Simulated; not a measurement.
# Calculations on C₂H₁₀SSi₂

### Relaxation

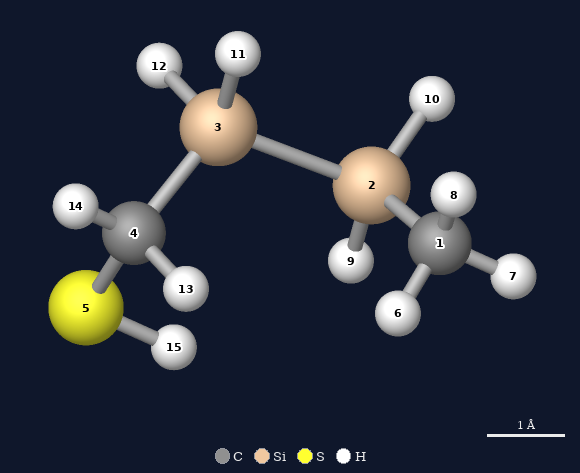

C$_{2}$H$_{10}$SSi$_{2}$, before the relaxation. Style: ball-and-stick. Shown face on.

The run was meant to prepare an end point of a later path (hydrogen shift) calculation, from a guessed geometry; whether the relaxed structure still is that end point isn't judged here.

Method: RKS r2SCAN/6-31G.

Input
```yaml
crystal:
  periodic: [false, false, false]
  atoms:
    - { symbol: C, position_ang: [-2.0711, -0.5314, -0.3406] }
    - { symbol: Si, position_ang: [-0.4611, -1.0987, -0.882] }
    - { symbol: Si, position_ang: [1.0639, -0.5477, 0.7295] }
    - { symbol: C, position_ang: [1.2503, 1.2954, 0.9364] }
    - { symbol: S, position_ang: [2.0759, 2.0425, -0.4567] }
    - { symbol: H, position_ang: [-2.1238, 0.6154, -0.2179] }
    - { symbol: H, position_ang: [-2.8527, -0.7253, -1.0984] }
    - { symbol: H, position_ang: [-2.3933, -0.9261, 0.5853] }
    - { symbol: H, position_ang: [-0.0747, -0.4335, -2.1247] }
    - { symbol: H, position_ang: [-0.4953, -2.5672, -1.0614] }
    - { symbol: H, position_ang: [0.6374, -1.1598, 2.046] }
    - { symbol: H, position_ang: [2.446, -1.1291, 0.4377] }
    - { symbol: H, position_ang: [0.1318, 1.7605, 0.9906] }
    - { symbol: H, position_ang: [1.6843, 1.5513, 1.8781] }
    - { symbol: H, position_ang: [1.1606, 1.8028, -1.3924] }
basis:
  gaussian: { orbitals: "6-31G" }
hamiltonian:
  xc: r2scan
relax:
  f_tol: 0.02
  max_steps: 50
```

Command:
```bash
dft run input.yaml --threads 2 --pin off --max-ram 3072MiB --backend cpu --events-out ev --progress --plain --runs-dir out
```

### What does the optimiser find from here?

The largest move after the best rigid fit is that of H13, 0.36 Å. By element the largest moves are H 0.36 Å, S 0.26 Å, C 0.17 Å, Si 0.09 Å. Some distances before and after: C1–Si2 1.791 → 1.920 Å, C4–S5 1.783 → 1.903 Å, C4–H13 1.213 → 1.095 Å, Si2–Si3 2.286 → 2.368 Å. Among the angles between lasting bonds that change: S5–C4–H14 113.6° → 104.0°, H6–C1–H7 102.4° → 108.3°, Si3–C4–H13 107.0° → 111.9°. Among other motions, groups turn about C4–S5 by about 25°. The energy falls by 18.9 kcal/mol in 9 geometry steps. Largest force component: 4.6 eV/Å at the start, 0.019 eV/Å at the end.

The structure at the end:

```xyz
15

C    -2.2114   -0.4837   -0.4240
Si   -0.4588   -1.1182   -0.8848
Si    1.1183   -0.5673    0.7940
C     1.2552    1.3412    1.0297
S     1.9349    2.2551   -0.4950
H    -2.2166    0.6081   -0.3260
H    -2.9326   -0.7623   -1.2006
H    -2.5408   -0.9176    0.5269
H    -0.0371   -0.5208   -2.2060
H    -0.4766   -2.6153   -1.0630
H     0.6741   -1.1666    2.1086
H     2.4810   -1.1122    0.4656
H     0.2962    1.7871    1.3142
H     1.9813    1.5645    1.8191
H     1.1110    1.6570   -1.4291
```

After the run, drawn alike:

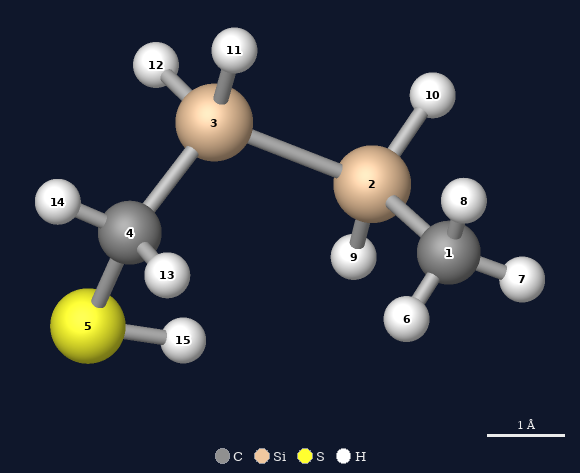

Limits of the set-up: the basis has no polarisation functions, which atoms past neon need.

### Relaxation

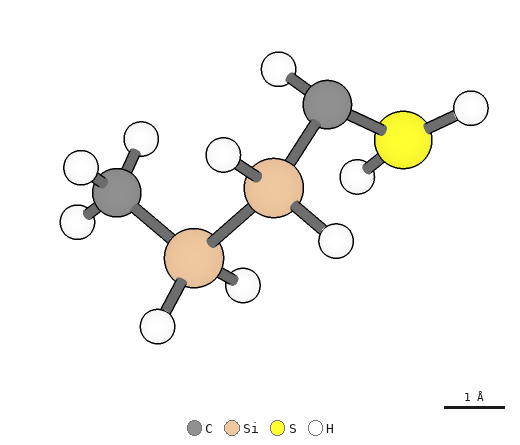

This is the input geometry for a relaxation of C₂H₁₀SSi₂. The picture is a ball-and-stick view, seen from a free direction.

The run was meant to prepare an end point of a later path (hydrogen shift) calculation, from a guessed geometry; whether the relaxed structure still is that end point isn't judged here.

Computed with RKS r2SCAN/6-31G.

Input file:
```yaml
crystal:
  periodic: [false, false, false]
  atoms:
    - { symbol: C, position_ang: [-2.0711, -0.5314, -0.3406] }
    - { symbol: Si, position_ang: [-0.4611, -1.0987, -0.882] }
    - { symbol: Si, position_ang: [1.0639, -0.5477, 0.7295] }
    - { symbol: C, position_ang: [1.2503, 1.2954, 0.9364] }
    - { symbol: S, position_ang: [2.0759, 2.0425, -0.4567] }
    - { symbol: H, position_ang: [-2.1238, 0.6154, -0.2179] }
    - { symbol: H, position_ang: [-2.8527, -0.7253, -1.0984] }
    - { symbol: H, position_ang: [-2.3933, -0.9261, 0.5853] }
    - { symbol: H, position_ang: [-0.0747, -0.4335, -2.1247] }
    - { symbol: H, position_ang: [-0.4953, -2.5672, -1.0614] }
    - { symbol: H, position_ang: [0.6374, -1.1598, 2.046] }
    - { symbol: H, position_ang: [2.446, -1.1291, 0.4377] }
    - { symbol: H, position_ang: [0.1318, 1.7605, 0.9906] }
    - { symbol: H, position_ang: [3.21186, 2.54993, 0.14038] }
    - { symbol: H, position_ang: [1.1606, 1.8028, -1.3924] }
basis:
  gaussian: { orbitals: "6-31G" }
hamiltonian:
  xc: r2scan
relax:
  f_tol: 0.02
  max_steps: 50
```

Command:
```bash
dft run input.yaml --threads 2 --pin off --max-ram 3072MiB --backend cpu --events-out ev --progress --plain --runs-dir out
```

> Predict the outcome.

The atom that moves furthest after the best rigid fit is H15 (2.00 Å). Largest moves by element: H 2.00 Å, C 0.84 Å, S 0.77 Å, Si 0.49 Å. Near-neighbour distances that change, for instance: C1–Si2 1.791 → 1.923 Å, C4–H13 1.213 → 1.086 Å, S5–H14 1.380 → 1.479 Å, Si2–Si3 2.286 → 2.369 Å. Bond angles that change, for instance: H14–S5–H15 159.5° → 90.2°, Si3–C4–H13 107.0° → 123.8°, C4–S5–H14 101.4° → 116.4°. After 35 accepted moves (37 points after the start) the energy has fallen by 3.334 eV. The largest force component goes from 4.7 to 0.016 eV/Å. The line search rejected the trial steps at points 15, 32 of the run, counted from 0. Cost: 3.1 min on 2 threads of Intel(R) Xeon(R) Platinum 8488C (Sapphire Rapids), on a shared host, peak memory 0.22 GiB.

Step by step:

| step | E − E(0), eV | largest force component, eV/Å | note |
| --- | --- | --- | --- |
| 0 | 0.0000 | 4.6868 |  |
| 1 | -1.1925 | 1.7876 |  |
| 2 | -2.0533 | 1.6250 |  |
| 3 | -2.6090 | 1.5559 |  |
| 4 | -2.9176 | 1.1647 |  |
| 5 | -3.1499 | 1.0589 |  |
| 6 | -3.2423 | 0.6350 |  |
| 7 | -3.2532 | 0.3237 |  |
| 8 | -3.2968 | 0.1307 |  |
| 9 | -3.2998 | 0.0660 |  |
| 10 | -3.3020 | 0.0579 |  |
| 11 | -3.3037 | 0.0621 |  |
| 13 | -3.3054 | 0.0389 |  |
| 14 | -3.3060 | 0.0667 |  |
| 16 | -3.3071 | 0.0594 |  |
| 17 | -3.3076 | 0.0852 |  |
| 19 | -3.3083 | 0.1057 |  |
| 20 | -3.3088 | 0.0836 |  |
| 21 | -3.3092 | 0.0659 |  |
| 23 | -3.3099 | 0.0501 |  |
| 24 | -3.3104 | 0.0655 |  |
| 26 | -3.3117 | 0.1446 |  |
| 27 | -3.3139 | 0.1614 |  |
| 28 | -3.3174 | 0.1999 |  |
| 30 | -3.3266 | 0.1592 |  |
| 31 | -3.3308 | 0.1619 |  |
| 33 | -3.3334 | 0.0410 |  |
| 34 | -3.3338 | 0.0332 |  |
| 36 | -3.3342 | 0.0157 |  |
| 37 | -3.3343 | 0.0158 |  |

The structure at the end:

```xyz
15

C    -2.3543   -0.5845   -0.2953
Si   -0.7333   -1.4947   -0.7879
Si    1.1381   -0.5968    0.3535
C     1.1107    1.2450    0.1070
S     2.6438    2.0976    0.0557
H    -2.2797    0.4831   -0.5332
H    -3.2090   -1.0012   -0.8406
H    -2.5440   -0.6881    0.7793
H    -0.5294   -1.3735   -2.2787
H    -0.8779   -2.9674   -0.4793
H     1.0878   -1.0950    1.7928
H     2.4243   -1.1495   -0.2135
H     0.2301    1.8627    0.2587
H     2.9237    3.0179    1.1793
H     2.4746    3.1919   -0.8061
```

The end point in the same view:

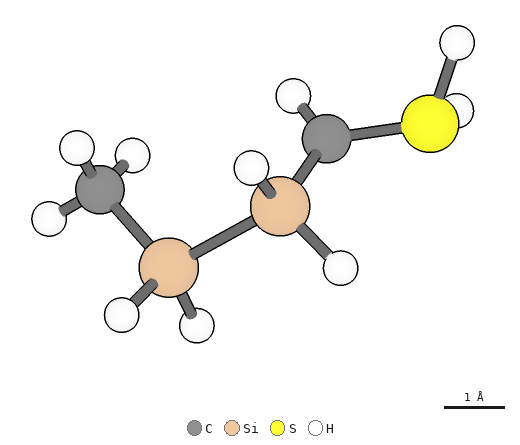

Limits of the set-up: the basis has no polarisation functions, which atoms past neon need.

### Path

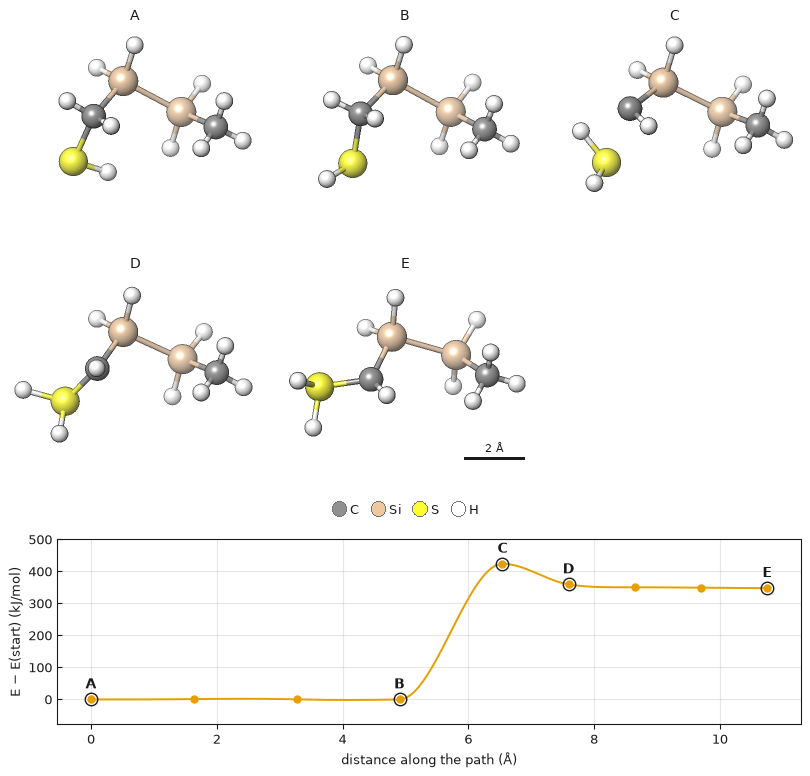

NEB run on C$_{2}$H$_{10}$SSi$_{2}$. Images are numbered from 0 (start) to 8 (end). Frames A to E are images 0, 3, 4, 5, 8. The picture is a ball-and-stick view, seen at a tilt.

Theory: RKS r2SCAN/6-31G. Run with 7 movable images; climbing image; force threshold 0.05 eV/Å; iteration limit 53; starting path through a guess of the saddle point.

**Describe the mechanism and the energy profile.**

Forward barrier 424.0 kJ/mol, backward barrier 76.1 kJ/mol, with image 4 at the top; the reaction energy is +348.0 kJ/mol. The path has more than one stage, and so few images may leave a stage unresolved. Breaking: C–H (1.10 → 2.75 Å). Forming: H–S (2.42 → 1.48 Å). The band converged in 44 iterations. The largest component of the band force went from 10 to 0.039 eV/Å. The climbing image converged on the top of the path. Its vibrational analysis gives one imaginary mode (792i cm⁻¹), as a transition state must have.

Limits of the set-up: the basis has no polarisation functions, which atoms past neon need.
